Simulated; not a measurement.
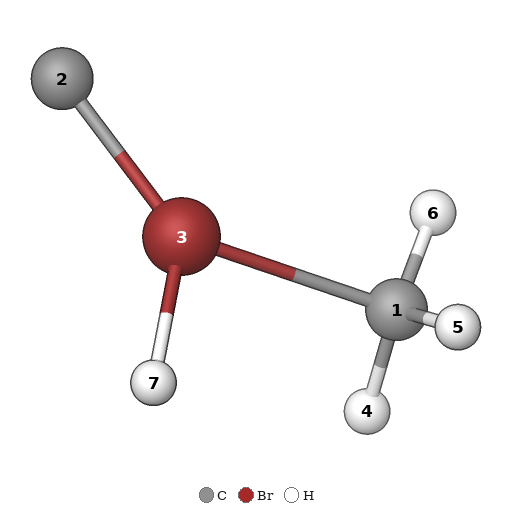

The atoms are numbered. State: charge +1, singlet. Computed geometry: PBE-D4/def2-SVP optimisation. No frequency run is at hand to confirm it as a minimum.

> How are the neighbours of atom 1 arranged?

C1 has 4 neighbours (Br3 at 2.15, H4 at 1.11, H5 at 1.11, H6 at 1.11 Å); the arrangement is tetrahedral.

The calculation behind this (7 atoms in its input) took 4.6 s of wall time on 2 threads of Intel Xeon 6975P-C. The host was shared, so the time is rough. The program was a development build.
